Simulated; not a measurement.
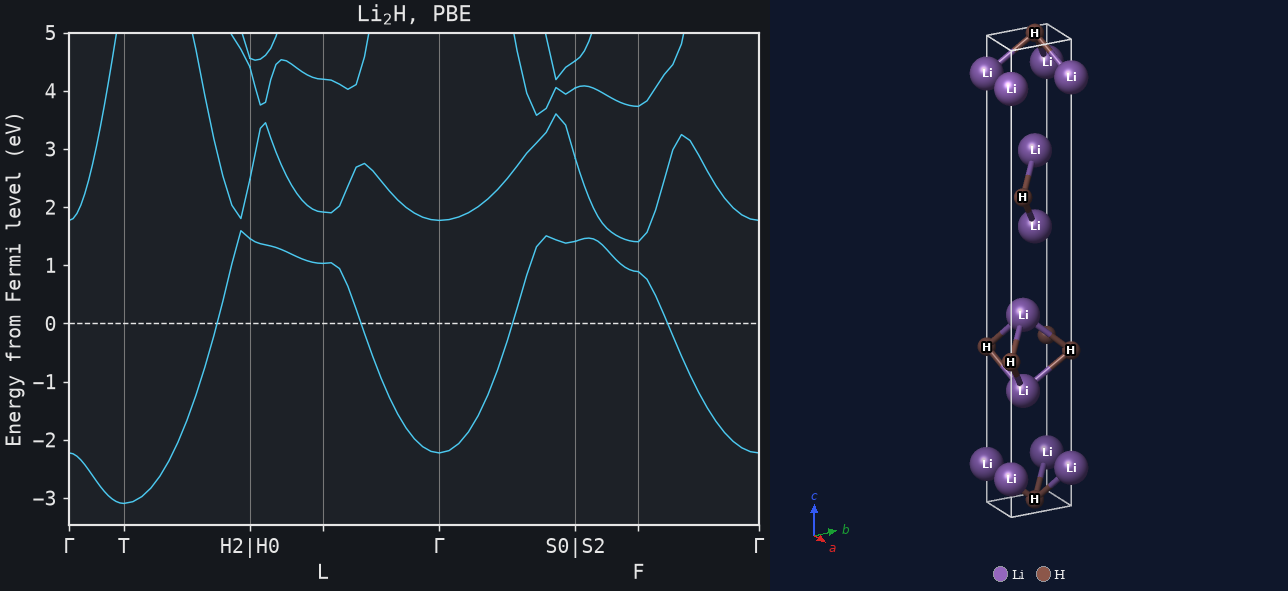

Band structure, beside the structure. Energies are counted from the Fermi level.

The input:

```
crystal:
  lattice:
    - [1.4049270659, 0.8111350197, 5.1137827]
    - [-1.4049270659, 0.8111350197, 5.1137827]
    - [0.0, -1.6222700394, 5.1137827]
  atoms:
    - { symbol: Li, position: [0.0815287, 0.0815287, 0.0815287] }
    - { symbol: Li, position: [0.918488, 0.918488, 0.918488] }
    - { symbol: H, position: [0.666952, 0.666952, 0.666952] }
basis:
  ecutwfc: 420
kpoints:
  mp_grid: { grid: [18, 18, 18] }
  band_path:
    path:
      - [[0.0, 0.0, 0.0], [-0.5, -0.5, -0.5], [-0.5, -0.18343966, -0.81656034]]
      - [[-0.18343966, 0.18343966, -0.5], [0.0, 0.0, -0.5], [0.0, 0.0, 0.0], [0.0, 0.34171983, -0.34171983]]
      - [[-0.34171983, 0.0, -0.65828017], [-0.5, 0.0, -0.5], [0.0, 0.0, 0.0]]
    npoints: 14
hamiltonian:
  xc: pbe
scf:
  occupations: { method: gaussian, width: 0.1 }
  n_extra_bands: 7
output:
  forces: true
  stress: true
  eigenvalues: true
  populations: true
  dos: { projected: true, de: 0.02, nscf_kmesh: { grid: [22, 22, 22] } }
  bader: true
  write_density: true
  write_potential: true
  elf: true
  volumetric_format: npy
```

Run as:
```bash
dft run input.yaml --threads 1 --pin off --max-ram 3072MiB --backend cpu --events-out ev --progress --plain --runs-dir out
```

**Does this material conduct, going by its bands?**

A metal: 1 band crosses the Fermi level along this path.

**Which levels at Γ lie nearest to the Fermi level?**

At Γ the nearest levels lie 2.23 eV below and 1.77 eV above the Fermi level.

**On which lines of the path do bands cross the Fermi level?**

Bands cross the Fermi level on T–H2, L–Γ, Γ–S0 and F–Γ, and not on Γ–T, H0–L and S2–F.

The structure is an invented one, so it need not be a known or stable phase.

Time and hardware: the PBE single point behind this (3 atoms in its input) needed 51 s of wall time on one thread of Intel Xeon 6975P-C (Granite Rapids), with a peak memory of 0.59 GiB. The host was shared, so the time is rough. The program was a development build.
